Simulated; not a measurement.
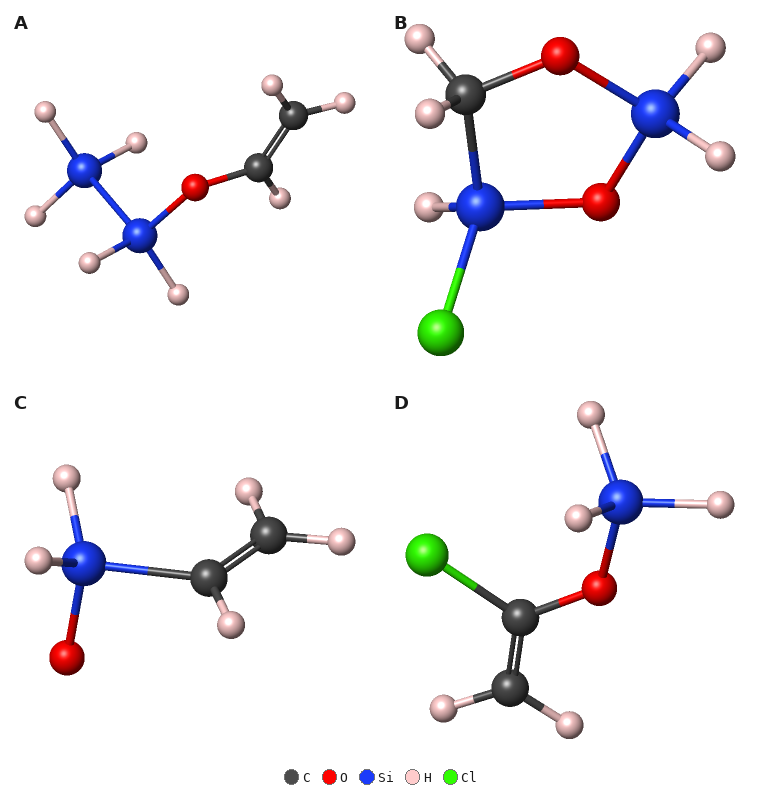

Source: calculation with the program.

### Match each picture to its SMILES.
(1) C=C[SiH2][O]
(2) C=CO[SiH2][SiH3]
(3) C=C(Cl)O[SiH3]
(4) Cl[Si@H]1CO[SiH2]O1

A is (2), B is (4), C is (1), D is (3).

Time and hardware: 4 timed runs behind this (inputs of 9 to 13 atoms) took 8 to 73 s of wall time each, on 4 threads of Arm Neoverse V1 or Arm Neoverse V2. The hosts were shared with other jobs. The program was a development build.
